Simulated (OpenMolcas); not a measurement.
# Excited-state calculation, with input and output: SiPH5O2 (part 1 of 3)

SiPH5O2, computed with CASPT2/ANO-XS-VDZ, DKH2 (OpenMolcas 26.06).

Some settings of this run were made unusual or wrong on purpose. The geometry comes from this level: PBE0-D4/def2-TZVP.

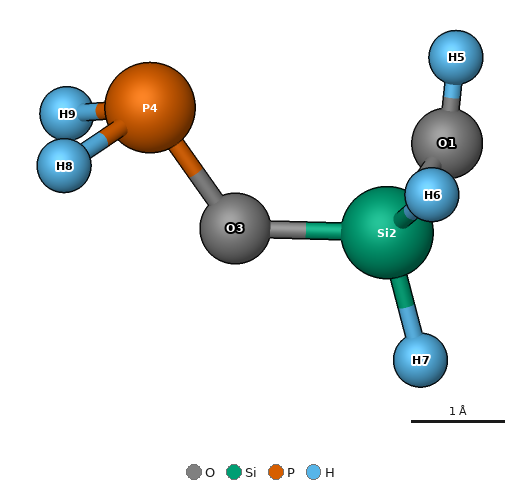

Figure 1. The input geometry (ball-and-stick view, seen at a tilt; atoms are numbered from 1 in the order of the input).

The input:
```
&GATEWAY
Coord
9
angstrom
O       -0.307900       1.144300      -1.642900
Si       0.817700       0.562000      -0.606400
O        0.302400      -0.778100       0.201800
P       -0.942200      -0.834900       1.277600
H       -0.998700       1.706900      -1.290600
H        1.170600       1.605300       0.391300
H        1.964500       0.123500      -1.421100
H       -0.305900      -1.590900       2.302600
H       -1.612000      -1.984300       0.770600
Basis=ANO-XS-VDZ
Group=NoSym
RICD
&SEWARD
Relativistic=R02E00
&RASSCF
FileOrb=$CurrDir/step2.RasOrb
Spin=1
Nactel=2 0 0
Inactive=24
Ras2=2
CIRoot=3 3 1
OrbListing=Nothing
CAS=6,6
&CASPT2
Multistate=all
```

Launch command:
```bash
export MOLCAS_MEM=1860
pymolcas step11.input > step11.log
```

Log:
```
--- Start Module: gateway ---

                                              &GATEWAY

                       available to each process: 1.9 GB of memory, 1 thread

++    Symmetry information:
      ---------------------

                    Character Table for C1

                             E
                    a        1  x, y, xy, Rz, z, xz, Ry, yz, Rx, I
--

++    Basis set information:
      ----------------------

      Basis set label: O.ANO-XS...3S2P.

      Electronic valence basis set:
      ------------------
      Associated Effective Charge   8.000000 au
      Associated Actual Charge      8.000000 au
      Nuclear Model: Finite nucleus - Gaussian distribution
        Gaussian exponent, Xi/bohr**(-2):  5.86314E+08

      Shell  nPrim  nBasis  Cartesian Spherical Contaminant
         s       8       3        X
         p       4       2        X

      Basis set label: SI.ANO-XS...4S3P.

      Electronic valence basis set:
      ------------------
      Associated Effective Charge  14.000000 au
      Associated Actual Charge     14.000000 au
      Nuclear Model: Finite nucleus - Gaussian distribution
        Gaussian exponent, Xi/bohr**(-2):  4.34677E+08

      Shell  nPrim  nBasis  Cartesian Spherical Contaminant
         s      11       4        X
         p       7       3        X

      Basis set label: O.ANO-XS...3S2P.

      Electronic valence basis set:
      ------------------
      Associated Effective Charge   8.000000 au
      Associated Actual Charge      8.000000 au
      Nuclear Model: Finite nucleus - Gaussian distribution
        Gaussian exponent, Xi/bohr**(-2):  5.86314E+08

      Shell  nPrim  nBasis  Cartesian Spherical Contaminant
         s       8       3        X
         p       4       2        X

      Basis set label: P.ANO-XS...4S3P.

      Electronic valence basis set:
      ------------------
      Associated Effective Charge  15.000000 au
      Associated Actual Charge     15.000000 au
      Nuclear Model: Finite nucleus - Gaussian distribution
        Gaussian exponent, Xi/bohr**(-2):  4.11175E+08

      Shell  nPrim  nBasis  Cartesian Spherical Contaminant
         s      11       4        X
         p       7       3        X

      Basis set label: H.ANO-XS...2S.

      Electronic valence basis set:
      ------------------
      Associated Effective Charge   1.000000 au
      Associated Actual Charge      1.000000 au
      Nuclear Model: Finite nucleus - Gaussian distribution
        Gaussian exponent, Xi/bohr**(-2):  2.12482E+09

      Shell  nPrim  nBasis  Cartesian Spherical Contaminant
         s       4       2        X
--

++    Molecular structure info:
      -------------------------

                    ************************************************
                    **** Cartesian Coordinates / bohr, angstrom ****
                    ************************************************

     Center  Label                x              y              z                     x              y              z
        1      O1              -0.581847       2.162414      -3.104631             -0.307900       1.144300      -1.642900
        2      SI2              1.545229       1.062026      -1.145930              0.817700       0.562000      -0.606400
        3      O3               0.571453      -1.470396       0.381347              0.302400      -0.778100       0.201800
        4      P4              -1.780500      -1.577732       2.414314             -0.942200      -0.834900       1.277600
        5      H5              -1.887269       3.225574      -2.438881             -0.998700       1.706900      -1.290600
        6      H6               2.212113       3.033577       0.739450              1.170600       1.605300       0.391300
        7      H7               3.712367       0.233381      -2.685490              1.964500       0.123500      -1.421100
        8      H8              -0.578067      -3.006365       4.351283             -0.305900      -1.590900       2.302600
        9      H9              -3.046239      -3.749784       1.456223             -1.612000      -1.984300       0.770600

                    ***************************************
                    *    InterNuclear Distances / bohr    *
                    ***************************************

               1 O1            2 SI2           3 O3            4 P4            5 H5            6 H6
    1 O1       0.000000
    2 SI2      3.093835        0.000000
    3 O3       5.165215        3.113515        0.000000
    4 P4       6.773789        5.541131        3.110653        0.000000
    5 H5       1.810431        4.258486        6.004259        6.829103        0.000000
    6 H6       4.831366        2.808275        4.806847        6.325370        5.190721        0.000000
    7 H7       4.726216        2.784490        4.708894        7.711013        6.353736        4.671410
    8 H8       9.072318        7.160974        4.409194        2.690481        9.308996        7.570426
    9 H9       7.863122        7.141869        4.408930        2.690323        8.072834        8.612666

               7 H7            8 H8            9 H9
    7 H7       0.000000
    8 H8       8.855504        0.000000
    9 H9       8.871197        3.876328        0.000000

                    *******************************************
                    *    InterNuclear Distances / angstrom    *
                    *******************************************

               1 O1            2 SI2           3 O3            4 P4            5 H5            6 H6
    1 O1       0.000000
    2 SI2      1.637187        0.000000
    3 O3       2.733314        1.647601        0.000000
    4 P4       3.584535        2.932240        1.646087        0.000000
    5 H5       0.958039        2.253494        3.177317        3.613806        0.000000
    6 H6       2.556649        1.486075        2.543674        3.347242        2.746811        0.000000
    7 H7       2.501006        1.473489        2.491839        4.080492        3.362252        2.472004
    8 H8       4.800864        3.789424        2.333245        1.423741        4.926108        4.006097
    9 H9       4.160985        3.779314        2.333105        1.423658        4.271960        4.557627

               7 H7            8 H8            9 H9
    7 H7       0.000000
    8 H8       4.686131        0.000000
    9 H9       4.694435        2.051264        0.000000

                    **************************************
                    *    Valence Bond Angles / degree    *
                    **************************************
                          Atom centers                 Phi
                      6 H6       2 SI2      7 H7       113.29
                      8 H8       4 P4       9 H9        92.17
--

            Nuclear Potential Energy            233.15284550 au

--- Stop Module: gateway /rc=_RC_ALL_IS_WELL_ ---

--- Start Module: seward ---

                                              &SEWARD

                       available to each process: 1.9 GB of memory, 1 thread

               SEWARD will generate:
                  Multipole Moment integrals up to order  2
                  Kinetic Energy integrals
                  Nuclear Attraction integrals (finite nuclei - Gaussian type)
                  One-Electron Hamiltonian integrals
                  Velocity integrals
                  Relativistic Douglas-Kroll-Hess integrals:
                    - Parametrization         : EXP
                    - DKH order of Hamiltonian: 2
                    - DKH order of Properties : 0
                         - multipole moment operators
                         - electric potential operators
                         - contact operators
                  Orbital angular momentum around ( -0.1216  -0.0870   0.0062 )
                  Velocity quadrupole around ( -0.1216  -0.0870   0.0062 )
                  RI decomposed two-electron repulsion integrals stored Cholesky style
                   - acCD auxiliary basis
                   - CD Threshold:   1.00E-04

                   Integrals are discarded if absolute value <: 1.00E-14
                   Integral cutoff threshold is set to       <: 1.00E-16

            Nuclear Potential Energy            233.15284550 au

      Basis set specifications :
      Symmetry species         a
      Basis functions           54

--- Stop Module: seward /rc=_RC_ALL_IS_WELL_ ---

--- Start Module: rasscf ---

                                              &RASSCF

                       available to each process: 1.9 GB of memory, 1 thread

      Header of the ONEINT file:
      --------------------------

      OrdInt status: non-squared

      Cartesian coordinates in angstrom:
      -----------------------------------------------------
      No.  Label        X            Y            Z
      -----------------------------------------------------
       1   O1        -0.30790000   1.14430000  -1.64290000
       2   SI2        0.81770000   0.56200000  -0.60640000
       3   O3         0.30240000  -0.77810000   0.20180000
       4   P4        -0.94220000  -0.83490000   1.27760000
       5   H5        -0.99870000   1.70690000  -1.29060000
       6   H6         1.17060000   1.60530000   0.39130000
       7   H7         1.96450000   0.12350000  -1.42110000
       8   H8        -0.30590000  -1.59090000   2.30260000
       9   H9        -1.61200000  -1.98430000   0.77060000
      -----------------------------------------------------
      Nuclear repulsion energy =  233.15284550

++    Wave function specifications:
      -----------------------------

      Number of closed shell electrons          48
      Number of electrons in active shells       2
      Max number of holes in RAS1 space          0
      Max nr of electrons in RAS3 space          0
      Number of inactive orbitals               24
      Number of active orbitals                  2
      Number of secondary orbitals              28
      Spin quantum number                      0.0
      State symmetry                             1
--

++    Orbital specifications:
      -----------------------

      Symmetry species                           1
                                                 a
      Frozen orbitals                            0
      Inactive orbitals                         24
      Active orbitals                            2
      RAS1 orbitals                              0
      RAS2 orbitals                              2
      RAS3 orbitals                              0
      Secondary orbitals                        28
      Deleted orbitals                           0
      Number of basis functions                 54
--

++    CI expansion specifications:
      ----------------------------

      Number of CSFs                             3
      Number of spin combinations                3
      Number of determinants                     4
      Number of root(s) required                 3
      Root chosen for geometry opt.              3
      CI roots used                              1     2     3
      weights                                0.333 0.333 0.333
      highest root included in the CI            3
      max. size of the explicit Hamiltonian      3
--

++    Optimization specifications:
      ----------------------------

      RASSCF algorithm: LK RI/DF
      Maximum number of macro iterations       200
      Maximum number of SX iterations          100
      Threshold for RASSCF energy            1.000E-08
      Threshold for max MO rotation          1.000E-01
      Threshold for max BLB element          1.000E-04
      Level shift parameter                  5.000E-01
      Make Quasi-Newton update
--

      The MO-coefficients are taken from the file:
      step2.RasOrb
      Title: RASSCF average (pseudo-natural) orbitals

      Total molecular charge    0.00

      ************************************************************************************************************************
      *                                            Wave function control section                                             *
      ************************************************************************************************************************

                                         RASSCF iterations: Energy and convergence statistics
                                         ----------------------------------------------------

          iter iter root      energy       change     param      element    value   shift minimum  type update hh:mm:ss
 Nr of preliminary CI iterations:   1
        1   1    3    0  -783.43649931    0.00E+00  -6.25E-06   26  27 1  3.63E-06   0.25   0.00    SX    NO    0:00:00
        2   1    3    0  -783.43649931   -2.03E-10  -5.40E-06   26  27 1  3.13E-06   0.25   0.00    SX    NO    0:00:00
        3   1    3    0  -783.43649931   -8.48E-11  -4.66E-06   26  27 1  2.71E-06   0.25   0.00    SX    NO    0:00:00
        4   1    3    0  -783.43649931   -4.60E-11  -4.06E-06   26  27 1  2.35E-06   0.25   0.00    SX    NO    0:00:00
      Convergence after  4 iterations
        5   1    3    0  -783.43649931   -3.18E-11  -4.06E-06   26  27 1  2.05E-06   0.25   0.00    SX    NO    0:00:00
```

Timing: the OpenMolcas run behind this (9 atoms in its input) needed 4.8 s of wall time on one thread of Intel Xeon Platinum 8259CL (Skylake/Cascade Lake). The host was shared with other jobs.
